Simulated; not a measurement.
**BLYP/6-31G(d) (spherical functions) run of C6H5F (fluorobenzene)**

What is the vertical ionisation energy of C6H5F (fluorobenzene) at BLYP/6-31G* (spherical functions)? 

The results are computed with an electronic-structure code.

38 further runs of the same task are left out: 38 set aside as unsound or not needed. Runs told in other sessions of the task aren't counted.

## (1) Starting point

C6H5F: 12 atoms, total charge 0, spin state singlet. As SMILES, `Fc1ccccc1`. Geometry: relaxed at PBE0-D4/def2-TZVP.

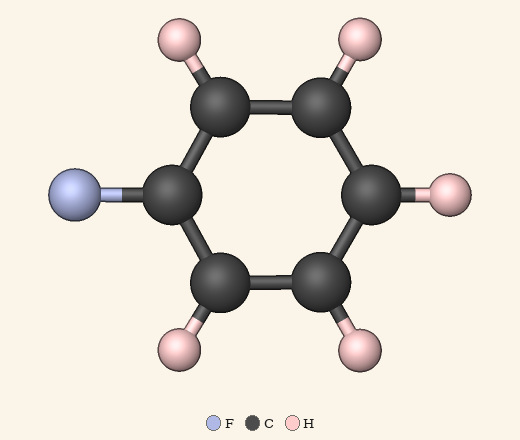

Viewed from a chosen angle; fluorine light blue, carbon dark grey, hydrogen pink.

## (2) A single-point energy at BLYP/6-31G(d) (spherical functions)

in.yaml

```yaml
crystal:
  periodic: [false, false, false]
  atoms:
    - {symbol: F, position_ang: [0.373400, -2.651880, -0.049000]}
    - {symbol: C, position_ang: [0.186660, -1.325620, -0.024490]}
    - {symbol: C, position_ang: [-0.745470, -0.799820, 0.848530]}
    - {symbol: C, position_ang: [-0.932320, 0.574350, 0.867240]}
    - {symbol: C, position_ang: [-0.196600, 1.396240, 0.025800]}
    - {symbol: C, position_ang: [0.733120, 0.840420, -0.841100]}
    - {symbol: C, position_ang: [0.932970, -0.531670, -0.873120]}
    - {symbol: H, position_ang: [-1.307140, -1.462390, 1.495210]}
    - {symbol: H, position_ang: [-1.659890, 1.003340, 1.546360]}
    - {symbol: H, position_ang: [-0.347620, 2.468730, 0.045610]}
    - {symbol: H, position_ang: [1.310500, 1.477900, -1.500520]}
    - {symbol: H, position_ang: [1.652380, -0.989580, -1.540520]}
basis:
  gaussian:
    orbitals: 6-31G_st_-spherical.json
hamiltonian:
  xc: {name: BLYP}
output:
  orbitals: {seedname: orbitals}
accuracy: high
```

The basis set 6-31G* is read from a file made from the Basis Set Exchange's data (not shown).

Run with:

```console
$ dft run in.yaml --threads 1 --pin off --max-ram 3480MiB --events-out events.jsonl --progress --plain --runs-dir runs
```

The program printed:

```text
Warning: RAYON_NUM_THREADS=1 ignored (pool sized by the plan → 1); use --threads N
Functional definition: BLYP
  name "BLYP"
  parameter beta = 0.0042
  parameter a = 0.04918
  parameter b = 0.132
  parameter c = 0.2533
  parameter d = 0.349
  exchange = b88_x(beta = beta)
  correlation = lyp_c(a = a, b = b, c = c, d = d)
2657 factors; integrals over basis functions are off by at most 3.4e-9 eV
mean field evaluation 1: about -9007.0446 eV, gradient 6.0e1 eV
mean field evaluation 2: about -8997.5304 eV, gradient 8.5e1 eV
mean field evaluation 4: about -9016.5266 eV, gradient 7.4e0 eV
mean field evaluation 8: about -9016.6551 eV, gradient 1.8e-1 eV
mean field evaluation 16: about -9016.6551 eV, gradient 1.7e-5 eV
mean field -9016.65512628 eV, -331.3559641823 hartree, gradient 2.3e-8 eV, S^2 0.000000; 0 other end points of the search recorded, 0 dependent functions left out
reference -9016.65517537 eV, -331.3559659865 hartree; 25, 25 occupied and 83, 83 virtual orbitals, 2657 factors
Total energy: -9016.65517537 eV, -331.3559659865 hartree
```

Wall time 6.6 s (1 thread of Intel Xeon 6975P-C (Granite Rapids), shared host); peak memory 0.36 GiB.

## (3) The doublet cation at the same level

input.yaml

```yaml
crystal:
  periodic: [false, false, false]
  atoms:
    - {symbol: F, position_ang: [0.373400, -2.651880, -0.049000]}
    - {symbol: C, position_ang: [0.186660, -1.325620, -0.024490]}
    - {symbol: C, position_ang: [-0.745470, -0.799820, 0.848530]}
    - {symbol: C, position_ang: [-0.932320, 0.574350, 0.867240]}
    - {symbol: C, position_ang: [-0.196600, 1.396240, 0.025800]}
    - {symbol: C, position_ang: [0.733120, 0.840420, -0.841100]}
    - {symbol: C, position_ang: [0.932970, -0.531670, -0.873120]}
    - {symbol: H, position_ang: [-1.307140, -1.462390, 1.495210]}
    - {symbol: H, position_ang: [-1.659890, 1.003340, 1.546360]}
    - {symbol: H, position_ang: [-0.347620, 2.468730, 0.045610]}
    - {symbol: H, position_ang: [1.310500, 1.477900, -1.500520]}
    - {symbol: H, position_ang: [1.652380, -0.989580, -1.540520]}
basis:
  gaussian:
    orbitals: 6-31G_st_-spherical.json
hamiltonian:
  xc: {name: BLYP}
output: {orbitals: {seedname: orbitals}}
magnetization:
  spin_polarized: true
  initial_magnetization: 1
total_charge: 1
accuracy: high
```

The basis set 6-31G* is read from a file made from the Basis Set Exchange's data (not shown).

Run with:

```console
$ dft run input.yaml --threads 1 --pin off --max-ram 3480MiB --events-out events.jsonl --progress --plain --runs-dir runs
```

The program printed:

```text
Warning: RAYON_NUM_THREADS=1 ignored (pool sized by the plan → 1); use --threads N
[... 9 set-up lines as earlier in the session ...]
2656 factors; integrals over basis functions are off by at most 3.5e-9 eV
mean field evaluation 1: about -8996.6067 eV, gradient 4.7e1 eV
mean field evaluation 2: about -8988.7679 eV, gradient 6.1e1 eV
mean field evaluation 4: about -9007.7711 eV, gradient 7.9e0 eV
mean field evaluation 8: about -9008.0505 eV, gradient 1.7e-1 eV
mean field evaluation 16: about -9008.0266 eV, gradient 3.2e-4 eV
mean field evaluation 32: about -9007.8794 eV, gradient 6.5e-1 eV
mean field -9008.02662269 eV, -331.0388725242 hartree, gradient 3.2e-8 eV, S^2 0.754066; 3 other end points of the search recorded, 0 dependent functions left out
reference -9008.02666705 eV, -331.0388741545 hartree; 25, 24 occupied and 83, 84 virtual orbitals, 2656 factors
Total energy: -9008.02666705 eV, -331.0388741545 hartree
```

It took 12 s on 1 thread of Intel Xeon 6975P-C (Granite Rapids), shared host; peak memory 0.43 GiB.

## (4) Outcome

Level: BLYP/6-31G* (spherical functions).

| quantity | value |
| --- | --- |
| singlet C6H5F: total energy | -331.35597 Eh |
| singlet C6H5F: HOMO energy | -5.53 eV |
| singlet C6H5F: LUMO energy | -0.69 eV |
| singlet C6H5F: HOMO–LUMO gap | 4.83 eV |
| doublet cation: total energy | -331.03887 Eh |
| doublet cation: HOMO energy (highest over α and β) | -12.14 eV |
| doublet cation: LUMO energy (lowest over α and β) | -11.73 eV |
| doublet cation: ⟨S²⟩ | 0.754 |
| vertical ionisation energy (to the doublet cation) | 8.629 eV |

**Reading.** The vertical ionisation energy comes to 8.63 eV (833 kJ/mol). −ε(HOMO) before ionisation, 5.53 eV, is 3.10 eV below this ionisation energy.
